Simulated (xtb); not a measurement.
**CH4BClOSi (SMILES Cl[SiH]1BCO1), step by step**

We compute an optimisation with harmonic vibrations (singlet CH4BClOSi, GFN1-xTB), then an optimisation with harmonic vibrations (singlet CH3BClOSi−, GFN1-xTB), then an optimisation with harmonic vibrations (singlet CH3BClOSi−, GFN1-xTB), then an optimisation with harmonic vibrations (singlet CH3BClOSi−, GFN1-xTB) of CH4BClOSi and its partners. 

The results are computed with xtb 6.7.1 later snapshot.

### 1 The structure to begin with

CH4BClOSi has 9 atoms, charge 0, and is taken as a singlet. As SMILES, `Cl[SiH]1BCO1`. The coordinates come from a GFN2-xTB relaxation. The run starts from this shape.

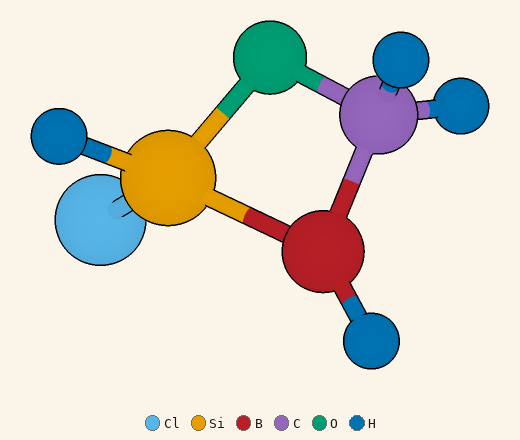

The structure, seen from a chosen angle (chlorine blue, silicon amber, boron red, carbon purple, oxygen teal, hydrogen blue).

### 2 An optimisation with harmonic vibrations at GFN1-xTB (ALPB dmso) (run 1)

input.inp

```
$chrg 0
$spin 0
$end
```

start.xyz

```xyz
9

Cl    -1.225960     2.656950    -0.079800
Si     0.109280     1.172170    -0.391420
B      0.593660    -0.178180     0.949400
C     -0.223610    -1.145090     0.021350
O     -0.680950    -0.179340    -0.955190
H      1.018040     1.640340    -1.440250
H      1.158040    -0.406510     1.940270
H      0.349980    -1.919820    -0.498920
H     -1.098470    -1.640520     0.454560
```

Started as:

```console
$ xtb start.xyz --input input.inp --ohess --gfn 1 --alpb dmso --parallel 1 > out.txt
```

The log of the run:

```text
* xtb version 6.7.1
[...]
      * Solvation model:               ALPB
        Solvent                        dmso
[...]
        Solvent mass                       7.8130E+01 g/mol
[...]
          :  # basis functions                  40          :
[...]
          :  # electrons                        28          :
[...]
          :  Hamiltonian                  GFN1-xTB          :
[...]
          :  net charge                          0          :
          :  unpaired electrons                  0          :
[...]
   *** convergence criteria satisfied after 10 iterations ***
[...]
   *** GEOMETRY OPTIMIZATION CONVERGED AFTER 6 ITERATIONS ***
[...]
   *** convergence criteria satisfied after 3 iterations ***
[...]
         ::                     SUMMARY                     ::
         :::::::::::::::::::::::::::::::::::::::::::::::::::::
         :: total energy             -16.565829812191 Eh    ::
         :: w/o Gsasa/hb/shift       -16.561214764721 Eh    ::
         :: gradient norm              0.000621082953 Eh/a0 ::
         :: HOMO-LUMO gap              2.758510554740 eV    ::
         ::.................................................::
         :: SCC energy               -16.670451999433 Eh    ::
         :: -> electrostatic           0.044226600524 Eh    ::
         :: -> Gsolv                  -0.007189476023 Eh    ::
         ::    -> Gelec               -0.002574428552 Eh    ::
         ::    -> Gsasa               -0.011847445117 Eh    ::
         ::    -> Ghb                 -0.000391881358 Eh    ::
         ::    -> Gshift               0.007624279005 Eh    ::
         :: repulsion energy           0.107818559134 Eh    ::
         :: dispersion energy         -0.003196371892 Eh    ::
         :: halogen bond corr.         0.000000000000 Eh    ::
[...]
        14        2.0000           -0.4052488             -11.0274 (HOMO)
        15                         -0.3038754              -8.2689 (LUMO)
[...]
 projected vibrational frequencies (cm⁻¹)
eigval :       -0.00    -0.00    -0.00     0.00     0.00     0.00
eigval :      100.72   157.37   236.80   407.77   472.15   598.08
eigval :      626.79   656.30   716.80   775.64   782.17   886.49
eigval :      957.69   988.53  1162.36  1232.74  1408.25  2196.23
eigval :     2500.22  2993.42  3010.71
 reduced masses (amu)
    1:      6.17    2:     16.15    3:     15.42    4:     12.75    5:      5.81    6:      4.05
    7:      4.35    8:      2.67    9:      4.60   10:      2.49   11:      1.67   12:     14.71
[...]
         ::                  THERMODYNAMIC                  ::
         :::::::::::::::::::::::::::::::::::::::::::::::::::::
         :: total free energy         -16.543992284228 Eh   ::
         ::.................................................::
         :: total energy              -16.565829812162 Eh   ::
         :: zero point energy           0.052095382048 Eh   ::
         :: G(RRHO) w/o ZPVE           -0.030257854114 Eh   ::
         :: G(RRHO) contrib.            0.021837527933 Eh   ::
         :::::::::::::::::::::::::::::::::::::::::::::::::::::
[...]
          | TOTAL ENERGY              -16.565829812162 Eh   |
          | TOTAL ENTHALPY            -16.506646922798 Eh   |
          | TOTAL FREE ENERGY         -16.543992284228 Eh   |
          | GRADIENT NORM               0.000621072545 Eh/α |
[...]
```

Standard error:

```text
normal termination of xtb
```

It also wrote vibspectrum:

```text
$vibrational spectrum
#  mode     symmetry     wave number   IR intensity    selection rules
#                         cm**(-1)      (km*mol⁻¹)        IR
     1                      -0.00         0.00000          -
     2                      -0.00         0.00000          -
     3                      -0.00         0.00000          -
     4                       0.00         0.00000          -
     5                       0.00         0.00000          -
     6                       0.00         0.00000          -
     7        a            100.72         1.00240         YES
     8        a            157.37         5.70405         YES
     9        a            236.80        42.89776         YES
    10        a            407.77         9.09575         YES
    11        a            472.15        24.70745         YES
    12        a            598.08       248.39682         YES
    13        a            626.79       266.84034         YES
    14        a            656.30        33.03340         YES
    15        a            716.80       100.30492         YES
    16        a            775.64       276.54928         YES
    17        a            782.17        59.97006         YES
    18        a            886.49        48.08442         YES
    19        a            957.69       120.75476         YES
    20        a            988.53       102.72667         YES
    21        a           1162.36         3.06583         YES
    22        a           1232.74         2.53487         YES
    23        a           1408.25        29.85924         YES
    24        a           2196.23       321.70866         YES
    25        a           2500.22       295.67692         YES
    26        a           2993.42        27.15297         YES
    27        a           3010.71        13.12942         YES
$end
```

It also wrote xtbopt.xyz:

```text
9
 energy: -16.565829812191 gnorm: 0.000621082953 xtb: 6.7.1
Cl          -1.20676788611511        2.72721165080776       -0.09231115843910
Si           0.05813780063488        1.19456950524183       -0.44084569616037
B            0.60701254522446       -0.16289674707951        0.95278874916569
C           -0.21285667615434       -1.16742419438807        0.02640966251062
O           -0.70573952543145       -0.19407416974458       -0.97478053674670
H            1.01499452295270        1.65971350196557       -1.42370810844695
H            1.15263448395891       -0.46669201052172        1.96464671309129
H            0.37316885871554       -1.93325713939547       -0.49090734768083
H           -1.08057412378560       -1.65715039693818        0.47870772267144
```

It took 0.42 s on 1 thread of Arm Neoverse V1, shared host.

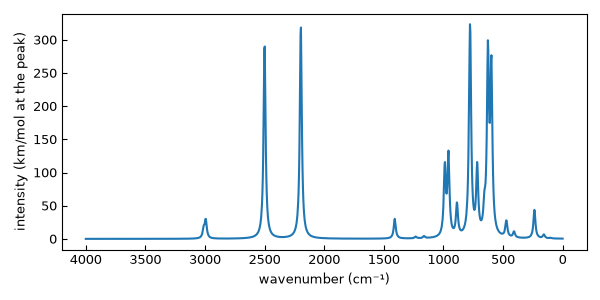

Harmonic infrared spectrum, unscaled, lines broadened by 10 cm⁻¹.

### 3 CH3BClOSi−: an optimisation with harmonic vibrations at GFN1-xTB (ALPB dmso) (run 2)

.CHRG

```
-1
```

.UHF

```
0
```

start.xyz

```xyz
8
start
Cl    -1.22596000     2.65695000    -0.07980000
Si     0.10928000     1.17217000    -0.39142000
B      0.59366000    -0.17818000     0.94940000
C     -0.22361000    -1.14509000     0.02135000
O     -0.68095000    -0.17934000    -0.95519000
H      1.01804000     1.64034000    -1.44025000
H      1.15804000    -0.40651000     1.94027000
H      0.34998000    -1.91982000    -0.49892000
```

Started as:

```console
$ xtb start.xyz --gfn 1 --alpb dmso --ohess | tee run.log
```

The log of the run (excerpt; [...] marks lines left out):

```text
* xtb version 6.7.1
[...]
      * Solvation model:               ALPB
        Solvent                        dmso
[...]
        Solvent mass                       7.8130E+01 g/mol
[...]
          :  # basis functions                  38          :
[...]
          :  # electrons                        28          :
[...]
          :  Hamiltonian                  GFN1-xTB          :
[...]
          :  net charge                         -1          :
          :  unpaired electrons                  0          :
[...]
   *** convergence criteria satisfied after 10 iterations ***
[...]
   *** GEOMETRY OPTIMIZATION CONVERGED AFTER 14 ITERATIONS ***
[...]
   *** convergence criteria satisfied after 3 iterations ***
[...]
         ::                     SUMMARY                     ::
         :::::::::::::::::::::::::::::::::::::::::::::::::::::
         :: total energy             -16.313427783047 Eh    ::
         :: w/o Gsasa/hb/shift       -16.308889328249 Eh    ::
         :: gradient norm              0.000447001598 Eh/a0 ::
         :: HOMO-LUMO gap              3.981476059094 eV    ::
         ::.................................................::
         :: SCC energy               -16.420355467403 Eh    ::
         :: -> electrostatic           0.146333499907 Eh    ::
         :: -> Gsolv                  -0.075294512164 Eh    ::
         ::    -> Gelec               -0.070756057366 Eh    ::
         ::    -> Gsasa               -0.012144233468 Eh    ::
         ::    -> Ghb                 -0.000018500335 Eh    ::
         ::    -> Gshift               0.007624279005 Eh    ::
         :: repulsion energy           0.109718677635 Eh    ::
         :: dispersion energy         -0.002790993279 Eh    ::
         :: halogen bond corr.         0.000000000000 Eh    ::
[...]
        14        2.0000           -0.3040689              -8.2741 (HOMO)
        15                         -0.1577523              -4.2927 (LUMO)
[...]
          | TOTAL ENERGY              -16.313427781160 Eh   |
          | TOTAL ENTHALPY            -16.266201802920 Eh   |
          | TOTAL FREE ENERGY         -16.302819075955 Eh   |
          | GRADIENT NORM               0.000446999673 Eh/α |
[...]
```

Standard error:

```text
normal termination of xtb
```

It also wrote vibspectrum:

```text
$vibrational spectrum
#  mode     symmetry     wave number   IR intensity    selection rules
#                         cm**(-1)      (km*mol⁻¹)        IR
     1                      -0.00         0.00000          -
     2                      -0.00         0.00000          -
     3                       0.00         0.00000          -
     4                       0.00         0.00000          -
     5                       0.00         0.00000          -
     6                       0.00         0.00000          -
     7        a            116.31         1.54214         YES
     8        a            183.68         5.73572         YES
     9        a            310.24        23.47523         YES
    10        a            419.63       206.59182         YES
    11        a            502.26       251.14096         YES
    12        a            623.50        59.14898         YES
    13        a            666.98        31.66876         YES
    14        a            700.11        67.38152         YES
    15        a            729.93        30.54648         YES
    16        a            772.60       378.13359         YES
    17        a            793.50        63.47803         YES
    18        a            864.58       299.30875         YES
    19        a            945.75        24.66832         YES
    20        a           1157.86        45.11211         YES
    21        a           1363.08        24.97878         YES
    22        a           2135.92       424.01789         YES
    23        a           2438.90       330.51117         YES
    24        a           3029.37       190.93301         YES
$end
```

It took 0.4 s on 1 thread of Arm Neoverse V1, shared host.

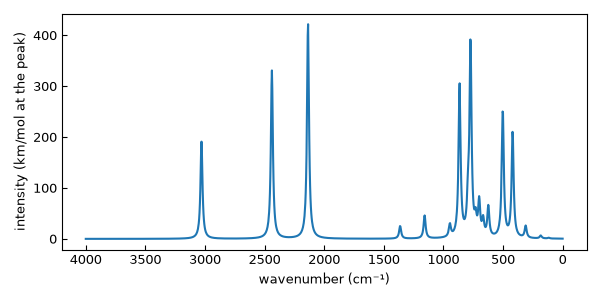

Harmonic infrared spectrum, unscaled, lines broadened by 10 cm⁻¹.

(Continued in part 2 of 2.)
